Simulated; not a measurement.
# Molecular dynamics, with input and output: BNH4 (part 1 of 3)

- system: BNH4
- method: RKS CAM-B3LYP-D4/def2-SVPD

It belongs to a series of runs on one base structure; here: dynamics from the highest image of the converged band. Figures and captions count atoms from 1; the log counts them from 0 in places.

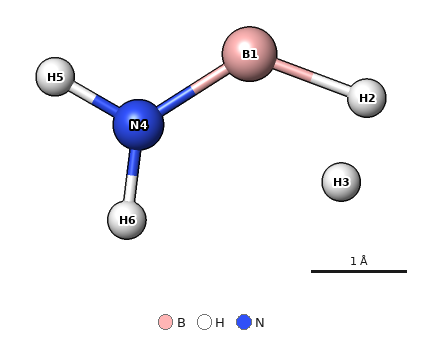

Fig. 1: The starting structure (ball-and-stick view, seen on its broad side; atoms are numbered from 1 in the order of the input). Bond lengths as drawn: B–H 1.32 Å, B–N 1.39 Å and H–N 1.01 Å.

Input file
```yaml
crystal:
  periodic: [false, false, false]
  atoms:
    - { symbol: B, position_ang: [-0.385469, -0.322371, 0.522775] }
    - { symbol: H, position_ang: [0.894439, -0.052675, 0.687338] }
    - { symbol: H, position_ang: [0.98024, 0.332721, -0.148138] }
    - { symbol: "N", position_ang: [-1.159974, -0.044239, -0.593891] }
    - { symbol: H, position_ang: [-2.133986, -0.31551, -0.56695] }
    - { symbol: H, position_ang: [-0.89715, 0.402074, -1.461034] }
basis:
  gaussian: { orbitals: def2-SVPD }
hamiltonian:
  xc: cam_b3lyp
  dispersion: d4
md:
  timestep: 0.5
  n_steps: 200
  ensemble: nve
  temperature: 300.0
  initial_velocities: maxwell_boltzmann
  seed: 3535
```

Command:
```bash
dft run input.yaml --threads 2 --pin off --max-ram 3072MiB --backend cpu --events-out ev --progress --plain --runs-dir out
```

Output
```
Engine: dft, x86_64-unknown-linux-gnu
Functional definition: CAM-B3LYP
  parameter alpha = 0.19
  parameter beta = 0.46
  parameter omega = 0.33/bohr
  parameter ac = 0.81
  exchange = (1 - alpha - beta)*b88_x + beta*b88_x_sr(omega) + alpha*exact_x + beta*exact_x_lr(omega)
  correlation = (1 - ac)*vwn5_c + ac*lyp_c
590 factors; their error is unknown
308 factors; integrals over basis functions are off by at most 1.4e-6 eV
mean field evaluation 1: about -2221.7977 eV, gradient 4.2e1 eV
mean field evaluation 2: about -2220.5054 eV, gradient 4.9e1 eV
mean field evaluation 4: about -2225.4841 eV, gradient 1.2e0 eV
mean field evaluation 8: about -2225.4773 eV, gradient 1.6e-1 eV
mean field evaluation 16: about -2225.4774 eV, gradient 2.1e-5 eV
mean field -2225.47739440 eV, -81.7847857615 hartree, gradient 2.1e-5 eV, S^2 0.000000; 0 other end points of the search recorded, 0 dependent functions left out
the calculation of the forces begins
reference -2225.47749968 eV, -81.7847896304 hartree; 8, 8 occupied and 64, 64 virtual orbitals, 590 factors
md step     0: t =     0.00 fs  T =   300.0 K  F+E_penalty+E_count = -2225.52561736 eV  E_kin = 0.155112 eV  conserved = -2225.37050536 eV  (27 SCF iters)
these checks for a lower state are left out or cut short: starts, cluster_reference, orbital_swaps, neighbouring_geometries, increment
590 factors; their error is unknown
308 factors; integrals over basis functions are off by at most 1.4e-6 eV
mean field -2225.47525311 eV, -81.7847070706 hartree, gradient 1.1e-5 eV, S^2 0.000000; 0 other end points of the search recorded, 0 dependent functions left out
the calculation of the forces begins
reference -2225.47535831 eV, -81.7847109365 hartree; 8, 8 occupied and 64, 64 virtual orbitals, 590 factors
md step     1: t =     0.50 fs  T =   295.5 K  F+E_penalty+E_count = -2225.52324097 eV  E_kin = 0.152773 eV  conserved = -2225.37046779 eV  (31 SCF iters)
[... from here on the SCF iterations and repeated set-up lines of each step are left out, up to the last step ...]
md step     2: t =     1.00 fs  T =   283.3 K  F+E_penalty+E_count = -2225.51679765 eV  E_kin = 0.146453 eV  conserved = -2225.37034463 eV  (33 SCF iters)
md step     3: t =     1.50 fs  T =   267.1 K  F+E_penalty+E_count = -2225.50825629 eV  E_kin = 0.138076 eV  conserved = -2225.37018055 eV  (33 SCF iters)
md step     4: t =     2.00 fs  T =   251.8 K  F+E_penalty+E_count = -2225.50021674 eV  E_kin = 0.130181 eV  conserved = -2225.37003549 eV  (33 SCF iters)
md step     5: t =     2.50 fs  T =   241.8 K  F+E_penalty+E_count = -2225.49498167 eV  E_kin = 0.125025 eV  conserved = -2225.36995681 eV  (33 SCF iters)
md step     6: t =     3.00 fs  T =   239.6 K  F+E_penalty+E_count = -2225.49382461 eV  E_kin = 0.123867 eV  conserved = -2225.36995726 eV  (32 SCF iters)
md step     7: t =     3.50 fs  T =   245.2 K  F+E_penalty+E_count = -2225.49678413 eV  E_kin = 0.126771 eV  conserved = -2225.37001287 eV  (32 SCF iters)
md step     8: t =     4.00 fs  T =   257.1 K  F+E_penalty+E_count = -2225.50302063 eV  E_kin = 0.132941 eV  conserved = -2225.37007921 eV  (32 SCF iters)
md step     9: t =     4.50 fs  T =   273.4 K  F+E_penalty+E_count = -2225.51149661 eV  E_kin = 0.141383 eV  conserved = -2225.37011311 eV  (32 SCF iters)
md step    10: t =     5.00 fs  T =   293.1 K  F+E_penalty+E_count = -2225.52164495 eV  E_kin = 0.151555 eV  conserved = -2225.37008975 eV  (32 SCF iters)
md step    11: t =     5.50 fs  T =   316.7 K  F+E_penalty+E_count = -2225.53376473 eV  E_kin = 0.163757 eV  conserved = -2225.37000795 eV  (32 SCF iters)
md step    12: t =     6.00 fs  T =   346.5 K  F+E_penalty+E_count = -2225.54905302 eV  E_kin = 0.179169 eV  conserved = -2225.36988410 eV  (32 SCF iters, 3 dispersion substeps)
md step    13: t =     6.50 fs  T =   386.1 K  F+E_penalty+E_count = -2225.56935299 eV  E_kin = 0.199609 eV  conserved = -2225.36974388 eV  (32 SCF iters, 3 dispersion substeps)
md step    14: t =     7.00 fs  T =   439.4 K  F+E_penalty+E_count = -2225.59677174 eV  E_kin = 0.227164 eV  conserved = -2225.36960793 eV  (31 SCF iters, 3 dispersion substeps)
md step    15: t =     7.50 fs  T =   510.4 K  F+E_penalty+E_count = -2225.63339401 eV  E_kin = 0.263913 eV  conserved = -2225.36948120 eV  (32 SCF iters, 3 dispersion substeps)
md step    16: t =     8.00 fs  T =   603.2 K  F+E_penalty+E_count = -2225.68124596 eV  E_kin = 0.311895 eV  conserved = -2225.36935066 eV  (28 SCF iters, 3 dispersion substeps)
md step    17: t =     8.50 fs  T =   722.1 K  F+E_penalty+E_count = -2225.74253924 eV  E_kin = 0.373346 eV  conserved = -2225.36919297 eV  (32 SCF iters, 3 dispersion substeps)
md step    18: t =     9.00 fs  T =   872.4 K  F+E_penalty+E_count = -2225.82006101 eV  E_kin = 0.451070 eV  conserved = -2225.36899095 eV  (31 SCF iters, 3 dispersion substeps)
md step    19: t =     9.50 fs  T =  1061.2 K  F+E_penalty+E_count = -2225.91745887 eV  E_kin = 0.548708 eV  conserved = -2225.36875104 eV  (31 SCF iters, 3 dispersion substeps)
md step    20: t =    10.00 fs  T =  1297.1 K  F+E_penalty+E_count = -2226.03915363 eV  E_kin = 0.670640 eV  conserved = -2225.36851396 eV  (31 SCF iters, 3 dispersion substeps)
md step    21: t =    10.50 fs  T =  1588.6 K  F+E_penalty+E_count = -2226.18970594 eV  E_kin = 0.821352 eV  conserved = -2225.36835443 eV  (31 SCF iters, 3 dispersion substeps)
md step    22: t =    11.00 fs  T =  1942.4 K  F+E_penalty+E_count = -2226.37266897 eV  E_kin = 1.004303 eV  conserved = -2225.36836570 eV  (31 SCF iters, 3 dispersion substeps)
md step    23: t =    11.50 fs  T =  2360.7 K  F+E_penalty+E_count = -2226.58921074 eV  E_kin = 1.220572 eV  conserved = -2225.36863882 eV  (31 SCF iters, 3 dispersion substeps)
md step    24: t =    12.00 fs  T =  2838.5 K  F+E_penalty+E_count = -2226.83684722 eV  E_kin = 1.467602 eV  conserved = -2225.36924474 eV  (30 SCF iters, 3 dispersion substeps)
md step    25: t =    12.50 fs  T =  3362.1 K  F+E_penalty+E_count = -2227.10853583 eV  E_kin = 1.738319 eV  conserved = -2225.37021706 eV  (30 SCF iters, 3 dispersion substeps)
md step    26: t =    13.00 fs  T =  3908.5 K  F+E_penalty+E_count = -2227.39235943 eV  E_kin = 2.020834 eV  conserved = -2225.37152531 eV  (30 SCF iters, 3 dispersion substeps)
md step    27: t =    13.50 fs  T =  4446.7 K  F+E_penalty+E_count = -2227.67214082 eV  E_kin = 2.299099 eV  conserved = -2225.37304142 eV  (30 SCF iters, 3 dispersion substeps)
md step    28: t =    14.00 fs  T =  4941.3 K  F+E_penalty+E_count = -2227.92938214 eV  E_kin = 2.554854 eV  conserved = -2225.37452800 eV  (29 SCF iters, 3 dispersion substeps)
md step    29: t =    14.50 fs  T =  5359.2 K  F+E_penalty+E_count = -2228.14660785 eV  E_kin = 2.770922 eV  conserved = -2225.37568563 eV  (30 SCF iters, 3 dispersion substeps)
md step    30: t =    15.00 fs  T =  5676.8 K  F+E_penalty+E_count = -2228.31139864 eV  E_kin = 2.935133 eV  conserved = -2225.37626573 eV  (28 SCF iters, 3 dispersion substeps)
md step    31: t =    15.50 fs  T =  5886.1 K  F+E_penalty+E_count = -2228.41956114 eV  E_kin = 3.043358 eV  conserved = -2225.37620265 eV  (29 SCF iters, 3 dispersion substeps)
md step    32: t =    16.00 fs  T =  5995.7 K  F+E_penalty+E_count = -2228.47568653 eV  E_kin = 3.100005 eV  conserved = -2225.37568128 eV  (28 SCF iters, 3 dispersion substeps)
md step    33: t =    16.50 fs  T =  6025.0 K  F+E_penalty+E_count = -2228.49021045 eV  E_kin = 3.115146 eV  conserved = -2225.37506451 eV  (27 SCF iters, 3 dispersion substeps)
md step    34: t =    17.00 fs  T =  5993.4 K  F+E_penalty+E_count = -2228.47347886 eV  E_kin = 3.098813 eV  conserved = -2225.37466586 eV  (28 SCF iters, 3 dispersion substeps)
md step    35: t =    17.50 fs  T =  5910.2 K  F+E_penalty+E_count = -2228.43035109 eV  E_kin = 3.055829 eV  conserved = -2225.37452194 eV  (24 SCF iters, 3 dispersion substeps)
md step    36: t =    18.00 fs  T =  5777.2 K  F+E_penalty+E_count = -2228.36154159 eV  E_kin = 2.987034 eV  conserved = -2225.37450771 eV  (29 SCF iters, 3 dispersion substeps)
md step    37: t =    18.50 fs  T =  5593.8 K  F+E_penalty+E_count = -2228.26662031 eV  E_kin = 2.892194 eV  conserved = -2225.37442608 eV  (29 SCF iters, 3 dispersion substeps)
md step    38: t =    19.00 fs  T =  5360.7 K  F+E_penalty+E_count = -2228.14582294 eV  E_kin = 2.771705 eV  conserved = -2225.37411806 eV  (29 SCF iters, 3 dispersion substeps)
md step    39: t =    19.50 fs  T =  5084.5 K  F+E_penalty+E_count = -2228.00245778 eV  E_kin = 2.628888 eV  conserved = -2225.37357003 eV  (29 SCF iters, 3 dispersion substeps)
md step    40: t =    20.00 fs  T =  4778.4 K  F+E_penalty+E_count = -2227.84350771 eV  E_kin = 2.470626 eV  conserved = -2225.37288128 eV  (29 SCF iters, 3 dispersion substeps)
md step    41: t =    20.50 fs  T =  4460.4 K  F+E_penalty+E_count = -2227.67836773 eV  E_kin = 2.306186 eV  conserved = -2225.37218129 eV  (29 SCF iters, 3 dispersion substeps)
md step    42: t =    21.00 fs  T =  4149.4 K  F+E_penalty+E_count = -2227.51696145 eV  E_kin = 2.145392 eV  conserved = -2225.37156897 eV  (29 SCF iters, 3 dispersion substeps)
md step    43: t =    21.50 fs  T =  3862.6 K  F+E_penalty+E_count = -2227.36822960 eV  E_kin = 1.997141 eV  conserved = -2225.37108858 eV  (29 SCF iters, 3 dispersion substeps)
md step    44: t =    22.00 fs  T =  3614.1 K  F+E_penalty+E_count = -2227.23939031 eV  E_kin = 1.868649 eV  conserved = -2225.37074154 eV  (29 SCF iters, 3 dispersion substeps)
md step    45: t =    22.50 fs  T =  3414.3 K  F+E_penalty+E_count = -2227.13585026 eV  E_kin = 1.765340 eV  conserved = -2225.37051023 eV  (29 SCF iters, 3 dispersion substeps)
md step    46: t =    23.00 fs  T =  3270.6 K  F+E_penalty+E_count = -2227.06142437 eV  E_kin = 1.691044 eV  conserved = -2225.37037998 eV  (29 SCF iters, 3 dispersion substeps)
md step    47: t =    23.50 fs  T =  3187.7 K  F+E_penalty+E_count = -2227.01854293 eV  E_kin = 1.648193 eV  conserved = -2225.37034988 eV  (29 SCF iters, 3 dispersion substeps)
md step    48: t =    24.00 fs  T =  3167.7 K  F+E_penalty+E_count = -2227.00826932 eV  E_kin = 1.637836 eV  conserved = -2225.37043343 eV  (29 SCF iters, 3 dispersion substeps)
md step    49: t =    24.50 fs  T =  3209.5 K  F+E_penalty+E_count = -2227.03008887 eV  E_kin = 1.659434 eV  conserved = -2225.37065455 eV  (29 SCF iters, 3 dispersion substeps)
md step    50: t =    25.00 fs  T =  3308.2 K  F+E_penalty+E_count = -2227.08149458 eV  E_kin = 1.710451 eV  conserved = -2225.37104341 eV  (29 SCF iters, 3 dispersion substeps)
md step    51: t =    25.50 fs  T =  3453.7 K  F+E_penalty+E_count = -2227.15735150 eV  E_kin = 1.785717 eV  conserved = -2225.37163470 eV  (29 SCF iters, 3 dispersion substeps)
md step    52: t =    26.00 fs  T =  3629.4 K  F+E_penalty+E_count = -2227.24898571 eV  E_kin = 1.876537 eV  conserved = -2225.37244894 eV  (27 SCF iters, 3 dispersion substeps)
md step    53: t =    26.50 fs  T =  3813.9 K  F+E_penalty+E_count = -2227.34544559 eV  E_kin = 1.971958 eV  conserved = -2225.37348755 eV  (30 SCF iters, 3 dispersion substeps)
md step    54: t =    27.00 fs  T =  3985.5 K  F+E_penalty+E_count = -2227.43545999 eV  E_kin = 2.060673 eV  conserved = -2225.37478652 eV  (30 SCF iters, 3 dispersion substeps)
md step    55: t =    27.50 fs  T =  4113.5 K  F+E_penalty+E_count = -2227.50329435 eV  E_kin = 2.126852 eV  conserved = -2225.37644199 eV  (30 SCF iters, 3 dispersion substeps)
md step    56: t =    28.00 fs  T =  4157.6 K  F+E_penalty+E_count = -2227.52784134 eV  E_kin = 2.149630 eV  conserved = -2225.37821113 eV  (31 SCF iters, 3 dispersion substeps)
md step    57: t =    28.50 fs  T =  4082.3 K  F+E_penalty+E_count = -2227.49008011 eV  E_kin = 2.110731 eV  conserved = -2225.37934882 eV  (31 SCF iters, 3 dispersion substeps)
md step    58: t =    29.00 fs  T =  3881.6 K  F+E_penalty+E_count = -2227.38519557 eV  E_kin = 2.006965 eV  conserved = -2225.37823103 eV  (30 SCF iters, 3 dispersion substeps)
md step    59: t =    29.50 fs  T =  3621.9 K  F+E_penalty+E_count = -2227.24578943 eV  E_kin = 1.872687 eV  conserved = -2225.37310281 eV  (30 SCF iters, 3 dispersion substeps)
md step    60: t =    30.00 fs  T =  3474.3 K  F+E_penalty+E_count = -2227.16169528 eV  E_kin = 1.796333 eV  conserved = -2225.36536195 eV  (30 SCF iters, 3 dispersion substeps)
md step    61: t =    30.50 fs  T =  3652.8 K  F+E_penalty+E_count = -2227.25063458 eV  E_kin = 1.888624 eV  conserved = -2225.36201042 eV  (29 SCF iters, 3 dispersion substeps)
md step    62: t =    31.00 fs  T =  4235.3 K  F+E_penalty+E_count = -2227.55839648 eV  E_kin = 2.189803 eV  conserved = -2225.36859381 eV  (29 SCF iters, 3 dispersion substeps)
md step    63: t =    31.50 fs  T =  5045.4 K  F+E_penalty+E_count = -2227.98868177 eV  E_kin = 2.608659 eV  conserved = -2225.38002267 eV  (28 SCF iters, 3 dispersion substeps)
md step    64: t =    32.00 fs  T =  5772.9 K  F+E_penalty+E_count = -2228.37214784 eV  E_kin = 2.984824 eV  conserved = -2225.38732348 eV  (29 SCF iters, 3 dispersion substeps)
md step    65: t =    32.50 fs  T =  6191.4 K  F+E_penalty+E_count = -2228.58913883 eV  E_kin = 3.201186 eV  conserved = -2225.38795250 eV  (28 SCF iters, 3 dispersion substeps)
md step    66: t =    33.00 fs  T =  6242.9 K  F+E_penalty+E_count = -2228.61240288 eV  E_kin = 3.227812 eV  conserved = -2225.38459116 eV  (29 SCF iters, 3 dispersion substeps)
md step    67: t =    33.50 fs  T =  5987.3 K  F+E_penalty+E_count = -2228.47591797 eV  E_kin = 3.095695 eV  conserved = -2225.38022287 eV  (29 SCF iters, 3 dispersion substeps)
md step    68: t =    34.00 fs  T =  5528.1 K  F+E_penalty+E_count = -2228.23465533 eV  E_kin = 2.858274 eV  conserved = -2225.37638092 eV  (32 SCF iters, 3 dispersion substeps)
md step    69: t =    34.50 fs  T =  4960.5 K  F+E_penalty+E_count = -2227.93848620 eV  E_kin = 2.564769 eV  conserved = -2225.37371673 eV  (31 SCF iters, 3 dispersion substeps)
md step    70: t =    35.00 fs  T =  4345.6 K  F+E_penalty+E_count = -2227.61847839 eV  E_kin = 2.246835 eV  conserved = -2225.37164317 eV  (29 SCF iters, 3 dispersion substeps)
md step    71: t =    35.50 fs  T =  3740.1 K  F+E_penalty+E_count = -2227.30413457 eV  E_kin = 1.933806 eV  conserved = -2225.37032837 eV  (27 SCF iters, 3 dispersion substeps)
md step    72: t =    36.00 fs  T =  3181.7 K  F+E_penalty+E_count = -2227.01460128 eV  E_kin = 1.645075 eV  conserved = -2225.36952639 eV  (30 SCF iters, 3 dispersion substeps)
md step    73: t =    36.50 fs  T =  2692.1 K  F+E_penalty+E_count = -2226.76104439 eV  E_kin = 1.391947 eV  conserved = -2225.36909705 eV  (30 SCF iters, 3 dispersion substeps)
md step    74: t =    37.00 fs  T =  2282.9 K  F+E_penalty+E_count = -2226.54930214 eV  E_kin = 1.180344 eV  conserved = -2225.36895801 eV  (30 SCF iters, 3 dispersion substeps)
md step    75: t =    37.50 fs  T =  1957.2 K  F+E_penalty+E_count = -2226.38098595 eV  E_kin = 1.011942 eV  conserved = -2225.36904349 eV  (30 SCF iters, 3 dispersion substeps)
md step    76: t =    38.00 fs  T =  1711.8 K  F+E_penalty+E_count = -2226.25436338 eV  E_kin = 0.885089 eV  conserved = -2225.36927459 eV  (30 SCF iters, 3 dispersion substeps)
md step    77: t =    38.50 fs  T =  1539.4 K  F+E_penalty+E_count = -2226.16550080 eV  E_kin = 0.795945 eV  conserved = -2225.36955534 eV  (30 SCF iters, 3 dispersion substeps)
md step    78: t =    39.00 fs  T =  1431.1 K  F+E_penalty+E_count = -2226.10972738 eV  E_kin = 0.739941 eV  conserved = -2225.36978614 eV  (30 SCF iters, 3 dispersion substeps)
md step    79: t =    39.50 fs  T =  1379.6 K  F+E_penalty+E_count = -2226.08317819 eV  E_kin = 0.713295 eV  conserved = -2225.36988333 eV  (30 SCF iters, 3 dispersion substeps)
md step    80: t =    40.00 fs  T =  1381.5 K  F+E_penalty+E_count = -2226.08409755 eV  E_kin = 0.714305 eV  conserved = -2225.36979255 eV  (30 SCF iters, 3 dispersion substeps)
md step    81: t =    40.50 fs  T =  1439.3 K  F+E_penalty+E_count = -2226.11367685 eV  E_kin = 0.744178 eV  conserved = -2225.36949845 eV  (30 SCF iters, 3 dispersion substeps)
md step    82: t =    41.00 fs  T =  1561.2 K  F+E_penalty+E_count = -2226.17624338 eV  E_kin = 0.807198 eV  conserved = -2225.36904508 eV  (30 SCF iters, 3 dispersion substeps)
md step    83: t =    41.50 fs  T =  1760.0 K  F+E_penalty+E_count = -2226.27853065 eV  E_kin = 0.909976 eV  conserved = -2225.36855430 eV  (30 SCF iters, 3 dispersion substeps)
md step    84: t =    42.00 fs  T =  2049.4 K  F+E_penalty+E_count = -2226.42781980 eV  E_kin = 1.059606 eV  conserved = -2225.36821356 eV  (30 SCF iters, 3 dispersion substeps)
md step    85: t =    42.50 fs  T =  2438.8 K  F+E_penalty+E_count = -2226.62919526 eV  E_kin = 1.260980 eV  conserved = -2225.36821534 eV  (31 SCF iters, 3 dispersion substeps)
md step    86: t =    43.00 fs  T =  2928.5 K  F+E_penalty+E_count = -2226.88281136 eV  E_kin = 1.514129 eV  conserved = -2225.36868224 eV  (29 SCF iters, 3 dispersion substeps)
md step    87: t =    43.50 fs  T =  3505.6 K  F+E_penalty+E_count = -2227.18218653 eV  E_kin = 1.812522 eV  conserved = -2225.36966499 eV  (28 SCF iters, 3 dispersion substeps)
md step    88: t =    44.00 fs  T =  4143.0 K  F+E_penalty+E_count = -2227.51338229 eV  E_kin = 2.142103 eV  conserved = -2225.37127930 eV  (28 SCF iters, 3 dispersion substeps)
md step    89: t =    44.50 fs  T =  4792.7 K  F+E_penalty+E_count = -2227.85183163 eV  E_kin = 2.478032 eV  conserved = -2225.37379950 eV  (28 SCF iters, 3 dispersion substeps)
md step    90: t =    45.00 fs  T =  5389.5 K  F+E_penalty+E_count = -2228.16432440 eV  E_kin = 2.786612 eV  conserved = -2225.37771254 eV  (26 SCF iters, 3 dispersion substeps)
md step    91: t =    45.50 fs  T =  5839.4 K  F+E_penalty+E_count = -2228.40326461 eV  E_kin = 3.019208 eV  conserved = -2225.38405656 eV  (28 SCF iters, 3 dispersion substeps)
md step    92: t =    46.00 fs  T =  5981.9 K  F+E_penalty+E_count = -2228.48529395 eV  E_kin = 3.092894 eV  conserved = -2225.39239963 eV  (29 SCF iters, 3 dispersion substeps)
md step    93: t =    46.50 fs  T =  5638.4 K  F+E_penalty+E_count = -2228.31399423 eV  E_kin = 2.915283 eV  conserved = -2225.39871131 eV  (30 SCF iters, 3 dispersion substeps)
md step    94: t =    47.00 fs  T =  4749.3 K  F+E_penalty+E_count = -2227.84802720 eV  E_kin = 2.455571 eV  conserved = -2225.39245573 eV  (29 SCF iters, 3 dispersion substeps)
md step    95: t =    47.50 fs  T =  3639.6 K  F+E_penalty+E_count = -2227.24805644 eV  E_kin = 1.881836 eV  conserved = -2225.36622047 eV  (30 SCF iters, 3 dispersion substeps)
md step    96: t =    48.00 fs  T =  3076.9 K  F+E_penalty+E_count = -2226.93460025 eV  E_kin = 1.590902 eV  conserved = -2225.34369826 eV  (29 SCF iters, 3 dispersion substeps)
md step    97: t =    48.50 fs  T =  3616.8 K  F+E_penalty+E_count = -2227.22829493 eV  E_kin = 1.870050 eV  conserved = -2225.35824463 eV  (29 SCF iters, 3 dispersion substeps)
md step    98: t =    49.00 fs  T =  4910.6 K  F+E_penalty+E_count = -2227.92696273 eV  E_kin = 2.538965 eV  conserved = -2225.38799821 eV  (28 SCF iters, 3 dispersion substeps)
md step    99: t =    49.50 fs  T =  6147.4 K  F+E_penalty+E_count = -2228.57857589 eV  E_kin = 3.178474 eV  conserved = -2225.40010140 eV  (29 SCF iters, 3 dispersion substeps)
md step   100: t =    50.00 fs  T =  6858.9 K  F+E_penalty+E_count = -2228.94245987 eV  E_kin = 3.546305 eV  conserved = -2225.39615511 eV  (29 SCF iters, 3 dispersion substeps)
md step   101: t =    50.50 fs  T =  7025.9 K  F+E_penalty+E_count = -2229.02064326 eV  E_kin = 3.632684 eV  conserved = -2225.38795891 eV  (28 SCF iters, 3 dispersion substeps)
md step   102: t =    51.00 fs  T =  6811.7 K  F+E_penalty+E_count = -2228.90327733 eV  E_kin = 3.521929 eV  conserved = -2225.38134834 eV  (28 SCF iters, 3 dispersion substeps)
md step   103: t =    51.50 fs  T =  6380.1 K  F+E_penalty+E_count = -2228.67609437 eV  E_kin = 3.298762 eV  conserved = -2225.37733258 eV  (29 SCF iters, 3 dispersion substeps)
md step   104: t =    52.00 fs  T =  5832.0 K  F+E_penalty+E_count = -2228.39056941 eV  E_kin = 3.015402 eV  conserved = -2225.37516741 eV  (28 SCF iters, 3 dispersion substeps)
```

The CAM-B3LYP-D4/def2-SVPD dynamics run behind this (6 atoms in its input) needed 61 s of wall time on 2 threads of AMD EPYC 9R45 (Zen 5), with a peak memory of 0.16 GiB. The host was shared, and the program was a development build.
